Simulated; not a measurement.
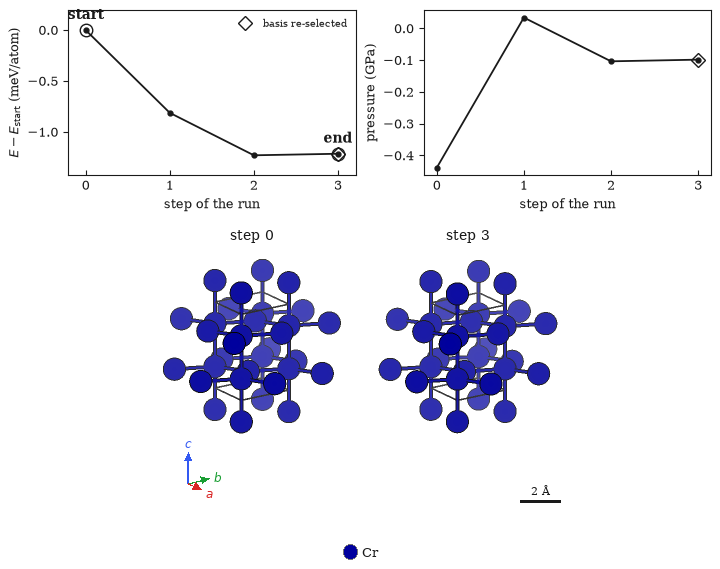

First and last geometry of a relaxation of solid Cr (built on the graphite_194 type) (coarse preliminary run), with the history of the run. The picture is a ball-and-stick view of the cell of the calculation, seen slightly off an axis.

Case: graphite type (P6_3/mmc, No. 194).

Computed with an electronic-structure code, DFT PBEsol, scalar-relativistic, plane waves, PAW. Set-up: plane-wave cutoff 420 eV; k-point mesh 6 × 6 × 4; occupations gaussian; smearing width 0.1 eV; no spin polarisation; cell and atoms relaxed; force threshold 0.04 eV/Å; at most 70 steps.

### What do the curves and the structures tell?

It converged. No atom moves by more than 0.005 Å relative to the cell. The volume changes by −0.2 %, with a = b 3.750 → 3.764 Å (+0.4 %), c 4.371 → 4.328 Å (−1.0 %). Some distances before and after: Cr–Cr 2.185 → 2.164 Å, Cr–Cr 2.165 → 2.173 Å. The space group stays P6_3/mmc (No. 194). After 2 accepted moves (3 points after the start) the energy has fallen by 1.2 meV per atom. All forces vanish by symmetry, so only the cell relaxes. Pressure: −0.44 GPa at the start and −0.10 GPa at the end. At 1 point the geometry stayed and the basis and grid were re-selected for the new cell (energy shift of less than 0.05 meV per atom at most each time). The run took roughly 5 core-seconds on a shared host.

```json
{"step": "0", "E − E(0), meV/atom": "0.00", "pressure, GPa": "-0.44", "volume, Å³/atom": "13.306", "note": ""}
{"step": "1", "E − E(0), meV/atom": "-0.81", "pressure, GPa": "0.03", "volume, Å³/atom": "13.269", "note": ""}
{"step": "2", "E − E(0), meV/atom": "-1.23", "pressure, GPa": "-0.10", "volume, Å³/atom": "13.275", "note": ""}
{"step": "3", "E − E(0), meV/atom": "-1.21", "pressure, GPa": "-0.10", "volume, Å³/atom": "13.275", "note": "same geometry, new basis"}
```
